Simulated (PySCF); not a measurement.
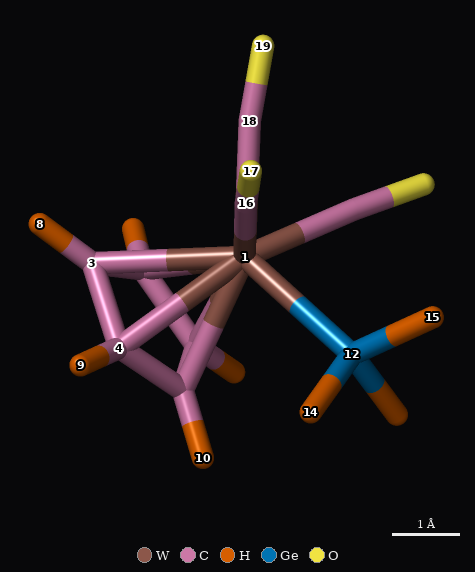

This is the input geometry for a relaxation of C$_{8}$H$_{8}$GeO$_{3}$W. Style: stick. Shown from a free direction.

The start comes from GFN2-xTB. Its atoms were then displaced at random by about 0.03 Å.

Computed with PBE0-D3(BJ)/def2-SVP geometry optimisation, gas phase in PySCF 2.14.0, density-fitted response routines.

```xyz
21

W    -0.3200   -0.0821   -0.2737
C    -1.2308   -0.6965    1.7525
C    -1.2468    0.7355    1.7170
C     0.2628    1.1579    1.6352
C     0.9613   -0.0351    1.5770
C     0.1066   -1.1322    1.6659
H    -2.0583   -1.2985    1.9593
H    -1.9883    1.4063    1.9148
H     0.5241    2.1822    1.8045
H     2.0415   -0.0426    1.7236
H     0.4179   -2.1812    1.8236
Ge    1.9341    0.0066   -1.3527
H     2.7321   -1.1311   -1.0281
H     2.7629    1.1718   -0.9500
H     2.1166   -0.0105   -2.8658
C    -0.4717    1.5388   -1.5459
O    -0.5636    2.4059   -2.3158
C    -2.0790   -0.0059   -1.3197
O    -2.9914   -0.0572   -2.0096
C    -0.5202   -1.5055   -1.5338
O    -0.5765   -2.4106   -2.3078
```

> What does the optimiser find from here?

The energy falls by 197.0 kJ/mol in 13 geometry steps. O19 moves most after the best rigid fit: 0.48 Å. Largest moves by element: O 0.48 Å, C 0.26 Å, H 0.23 Å, W 0.15 Å, Ge 0.13 Å. Among the contacts that change: W1–Ge12 2.501 → 2.676 Å, C3–C4 1.570 → 1.422 Å, W1–C5 2.251 → 2.384 Å, W1–C6 2.246 → 2.368 Å. Among the angles between lasting bonds that change: W1–C4–H9 133.9° → 121.8°, W1–C3–H8 133.0° → 121.6°, C5–C4–H9 135.1° → 125.6°.

Step by step:

```csv
step,"E − E(0), kJ/mol"
0,0.00
1,-144.79
2,-180.44
3,-191.90
4,-195.03
5,-195.80
6,-196.18
7,-196.45
8,-196.68
9,-196.81
10,-196.87
11,-196.90
12,-196.93
13,-196.96
```

Final geometry:

```xyz
21

W    -0.4414   -0.0001   -0.3168
C    -1.2694   -0.6906    1.7515
C    -1.2441    0.7415    1.7420
C     0.1152    1.1534    1.6684
C     0.9277   -0.0156    1.6345
C     0.0733   -1.1528    1.6864
H    -2.1565   -1.3169    1.8289
H    -2.1085    1.3991    1.8144
H     0.4795    2.1796    1.6532
H     2.0164   -0.0363    1.6052
H     0.3961   -2.1929    1.6844
Ge    1.9670   -0.0054   -1.4826
H     2.7583   -1.2626   -1.0473
H     2.7744    1.2277   -1.0078
H     1.9458    0.0190   -3.0231
C    -0.2741    1.5766   -1.5167
O    -0.1747    2.5306   -2.1559
C    -2.2378    0.0005   -1.1800
O    -3.2902    0.0036   -1.6433
C    -0.2730   -1.5902   -1.4992
O    -0.1709   -2.5522   -2.1259
```

The end point in the same view:

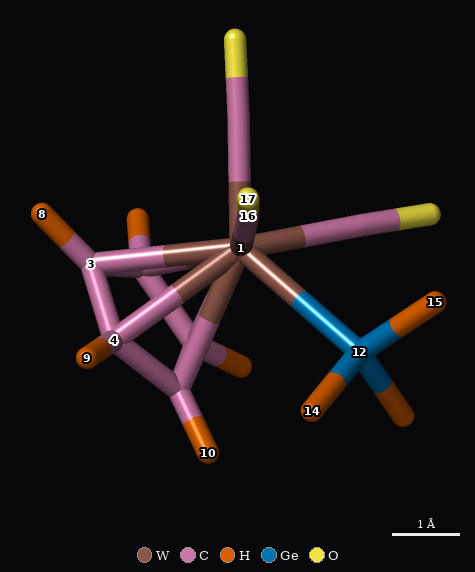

Time and hardware: the PBE0-D3(BJ)/def2-SVP geometry optimisation behind this (21 atoms in its input) took 8.2 min (wall time) on 2 threads of Intel Xeon at 2.8 GHz, with a peak memory of 1.9 GiB. The host was shared with other jobs.
